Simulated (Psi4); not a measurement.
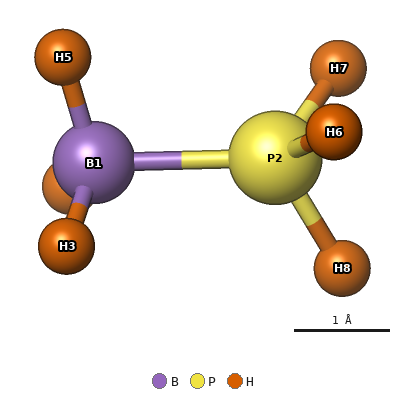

Fig. 1: The structure (ball-and-stick view, seen at a tilt; atoms are numbered from 1 in the order of the input).

BPH6: single-point calculation

BPH6, computed with r2SCAN/def2-TZVPD, RKS (Psi4 1.11).

The geometry comes from this level: PBE0-D4/def2-TZVP.

The program's output
```
Psi4 1.11 release

   => Loading Basis Set <=

    Name: DEF2-TZVPD
    Role: ORBITAL
    Keyword: BASIS

         ---------------------------------------------------------
                                   SCF
                              RKS Reference
                        1 Threads,   1525 MiB Core
         ---------------------------------------------------------

  ==> Geometry <==

    Molecular point group: c1
    Full point group: C1

    Geometry (in Bohr), charge = 0, multiplicity = 1:

       Center              X                  Y                   Z               Mass
    ------------   -----------------  -----------------  -----------------  -----------------
         B           -1.347272771708     0.556312058365    -2.152551991584    11.009305360000
         P            0.523556098292    -0.216207981635     0.836427818416    30.973761998420
         H           -3.496458291708     0.775331308365    -1.408188871584     1.007825032230
         H           -0.991437341708    -1.252911741635    -3.501816441584     1.007825032230
         H           -0.401275871708     2.497060788365    -2.900694561584     1.007825032230
         H            0.495021228292     1.555032308365     2.822718948416     1.007825032230
         H            3.148763628292    -0.591696571635     0.608526848416     1.007825032230
         H           -0.127832501708    -2.415093301635     2.187393028416     1.007825032230

  Running in c1 symmetry.

  Rotational constants: A =      1.90682  B =      0.36014  C =      0.36014 [cm^-1]
  Rotational constants: A =  57165.03460  B =  10796.71002  C =  10796.69711 [MHz]
  Nuclear repulsion =   59.544517167020494

  Charge       = 0
  Multiplicity = 1
  Electrons    = 26
  Nalpha       = 13
  Nbeta        = 13

  ==> Algorithm <==

  SCF Algorithm Type is PK.
  DIIS enabled.
  MOM disabled.
  Fractional occupation disabled.
  Guess Type is SAD.
  Energy threshold   = 1.00e-06
  Density threshold  = 1.00e-06
  Integral threshold = 1.00e-12

  ==> Primary Basis <==

  Basis Set: DEF2-TZVPD
    Blend: DEF2-TZVPD
    Number of shells: 58
    Number of basis functions: 134
    Number of Cartesian functions: 146
    Spherical Harmonics?: true
    Max angular momentum: 3

  ==> DFT Potential <==

   => LibXC <=

    Version 7.1.2

   => Composite Functional: R2SCAN <=

    r2SCAN Meta-GGA XC Functional  (0.1021/acs.jpclett.0c02405)

    Deriv               =              1
    GGA                 =           TRUE
    Meta                =           TRUE

    Exchange Hybrid     =          FALSE
    MP2 Hybrid          =          FALSE

   => Exchange Functionals <=

    1.0000   XC_MGGA_X_R2SCAN

   => Correlation Functionals <=

    1.0000   XC_MGGA_C_R2SCAN

   => LibXC Density Thresholds  <==

    XC_MGGA_C_R2SCAN:  1.00E-15
    XC_MGGA_X_R2SCAN:  1.00E-11

   => Molecular Quadrature <=

    Radial Scheme          =       TREUTLER
    Pruning Scheme         =           NONE
    Nuclear Scheme         =       TREUTLER

    Blocking Scheme        =         OCTREE
    BS radius alpha        =              1
    Pruning alpha          =              1
    Radial Points          =            250
    Spherical Points       =           1202
    Total Points           =        2285781
    Total Blocks           =          14638
    Max Points             =            256
    Max Functions          =            133
    Weights Tolerance      =       1.00E-15

  ==> Integral Setup <==

  Using in-core PK algorithm.
   Calculation information:
      Number of atoms:                   8
      Number of AO shells:              58
      Number of primitives:             93
      Number of atomic orbitals:       146
      Number of basis functions:       134

      Integral cutoff                 1.00e-12
      Number of threads:                 1

  Performing in-core PK
  Using 81821070 doubles for integral storage.
  We computed 1437320 shell quartets total.
  Whereas there are 1464616 unique shell quartets.

  ==> DiskJK: Disk-Based J/K Matrices <==

    J tasked:                  Yes
    K tasked:                   No
    wK tasked:                  No
    Memory [MiB]:             1029
    Schwarz Cutoff:          1E-12

  Cached 0.6% of DFT collocation blocks in 0.110 [GiB].

  Minimum eigenvalue in the overlap matrix is 1.4406157733E-04.
  Reciprocal condition number of the overlap matrix is 1.4714133366E-05.
    Using symmetric orthogonalization.

  ==> Pre-Iterations <==

  SCF Guess: Superposition of Atomic Densities via on-the-fly atomic UHF (no occupation information).

   -------------------------
    Irrep   Nso     Nmo
   -------------------------
     A        134     134
   -------------------------
    Total     134     134
   -------------------------

  ==> Iterations <==

                        Total Energy        Delta E     RMS |[F,P]|

   @RKS iter SAD:  -369.35541421998931   -3.69355e+02   0.00000e+00
   @RKS iter   1:  -369.48385425406963   -1.28440e-01   5.03189e-03 DIIS/ADIIS
   @RKS iter   2:  -369.33469882279343    1.49155e-01   5.37949e-03 DIIS/ADIIS
   @RKS iter   3:  -369.74582194993803   -4.11123e-01   7.46447e-04 DIIS/ADIIS
   @RKS iter   4:  -369.75311409635026   -7.29215e-03   2.02051e-04 DIIS/ADIIS
   @RKS iter   5:  -369.75351580145588   -4.01705e-04   6.89965e-05 DIIS
   @RKS iter   6:  -369.75356617024067   -5.03688e-05   1.19624e-05 DIIS
   @RKS iter   7:  -369.75356778981887   -1.61958e-06   1.90966e-06 DIIS
   @RKS iter   8:  -369.75356783509773   -4.52789e-08   4.83386e-07 DIIS
  Energy and wave function converged.

  ==> Post-Iterations <==

   Electrons on quadrature grid:
      Ntotal   =   25.9999999992 ; deviation = -8.143e-10

    Orbital Energies [Eh]
    ---------------------

    Doubly Occupied:

       1A    -76.804062     2A     -6.561592     3A     -6.518881
       4A     -4.662533     5A     -4.662532     6A     -4.658594
       7A     -0.667934     8A     -0.475978     9A     -0.412226
      10A     -0.412207    11A     -0.295370    12A     -0.279731
      13A     -0.279723

    Virtual:

      14A     -0.006278    15A     -0.006275    16A     -0.002265
      17A      0.018295    18A      0.067258    19A      0.067266
      20A      0.073056    21A      0.102828    22A      0.102830
      23A      0.120516    24A      0.144364    25A      0.149040
      26A      0.149044    27A      0.162113    28A      0.162117
      29A      0.188002    30A      0.237659    31A      0.239722
      32A      0.239723    33A      0.261683    34A      0.261706
      35A      0.273771    36A      0.282160    37A      0.296169
      38A      0.312920    39A      0.312926    40A      0.326331
      41A      0.326335    42A      0.328512    43A      0.364758
      44A      0.364766    45A      0.371042    46A      0.377708
      47A      0.395368    48A      0.395381    49A      0.417584
      50A      0.417592    51A      0.443355    52A      0.480257
      53A      0.480267    54A      0.485730    55A      0.520532
      56A      0.520537    57A      0.525015    58A      0.525015
      59A      0.565934    60A      0.596106    61A      0.596109
      62A      0.631763    63A      0.663465    64A      0.663491
      65A      0.666206    66A      0.721824    67A      0.721846
      68A      0.786369    69A      0.788115    70A      0.788175
      71A      0.822757    72A      0.887522    73A      0.957614
      74A      0.957629    75A      1.159532    76A      1.172666
      77A      1.227383    78A      1.227433    79A      1.300456
      80A      1.312116    81A      1.312129    82A      1.367797
      83A      1.395188    84A      1.395256    85A      1.420003
      86A      1.420085    87A      1.471801    88A      1.484110
      89A      1.620030    90A      1.620096    91A      1.706471
      92A      1.804808    93A      1.804903    94A      1.816783
      95A      1.816794    96A      1.848455    97A      1.980591
      98A      1.980679    99A      1.988581   100A      1.996622
     101A      1.996940   102A      2.007720   103A      2.081485
     104A      2.081629   105A      2.100032   106A      2.183570
     107A      2.183572   108A      2.316323   109A      2.328947
     110A      2.328990   111A      2.489869   112A      2.490046
     113A      2.580053   114A      2.580528   115A      2.580644
     116A      2.663635   117A      2.741947   118A      2.841619
     119A      2.896635   120A      2.896726   121A      2.950334
     122A      3.018137   123A      3.018178   124A      3.113610
     125A      3.250250   126A      3.250423   127A      3.345283
     128A      3.345401   129A      3.566995   130A      7.448784
     131A      7.448800   132A      7.761557   133A     14.700416
     134A     14.941876

    Final Occupation by Irrep:
              A
    DOCC [    13 ]
    NA   [    13 ]
    NB   [    13 ]

  @RKS Final Energy:  -369.75356783509773

   => Energetics <=

    Nuclear Repulsion Energy =             59.5445171670204942
    One-Electron Energy =                -626.3328367573219566
    Two-Electron Energy =                 226.5228814448255150
    DFT Exchange-Correlation Energy =     -29.4881296896217791
    Empirical Dispersion Energy =           0.0000000000000000
    VV10 Nonlocal Energy =                  0.0000000000000000
    Total Energy =                       -369.7535678350977264

Computation Completed

Properties will be evaluated at   0.000000,   0.000000,   0.000000 [a0]

Properties computed using the SCF density matrix

 Multipole Moments:

 ------------------------------------------------------------------------------------
     Multipole            Electronic (a.u.)      Nuclear  (a.u.)        Total (a.u.)
 ------------------------------------------------------------------------------------

 L = 1.  Multiply by 2.5417464519 to convert [e a0] to [Debye]
 Dipole X            :          1.0495807           -0.2562415            0.7933391
 Dipole Y            :         -0.4337612            0.1061634           -0.3275978
 Dipole Z            :          1.6759412           -0.4084037            1.2675374
 Magnitude           :                                                    1.5308032

 ------------------------------------------------------------------------------------

	total time  =        313 seconds =       5.22 minutes

    Psi4 run time: 0:05:13.72
```

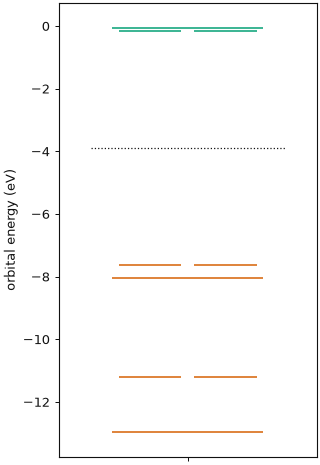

Fig. 2: Orbital energies near the frontier; the dotted line parts filled from empty levels, and levels within 0.02 eV of each other stand side by side. Highest filled −7.61 eV, lowest empty −0.17 eV, 7.44 eV apart.

This output came from the following input.

Input (input.in)
```
memory 1.6 GB

molecule m {
  0 1
  B     -1.05087670     0.42934578    -1.72720968
  P      0.81995217    -0.34317426     1.26177013
  H     -3.20006222     0.64836503    -0.98284656
  H     -0.69504127    -1.37987802    -3.07647413
  H     -0.10487980     2.37009451    -2.47535225
  H      0.79141730     1.42806603     3.24806126
  H      3.44515970    -0.71866285     1.03386916
  H      0.16856357    -2.54205958     2.61273534
  units bohr
  symmetry c1
}

set globals {
  puream true
  scf_type pk
  dft_radial_points 250
  dft_spherical_points 1202
}

e = energy('r2scan/def2-TZVPD')
```

Run as:
```bash
psi4 -n 1 input.in input.out
```

Key numbers

```tsv
quantity	value
outcome	converged
total energy	−369.753568 hartree
basis functions	134
HOMO	−7.61 eV
LUMO	−0.17 eV
dipole moment	3.89 D
hardware	1 thread of Intel Xeon @ 2.50GHz (Skylake/Cascade Lake), 16 GiB of memory available, shared host
wall time	5.3 min
peak memory	1.2 GiB
```
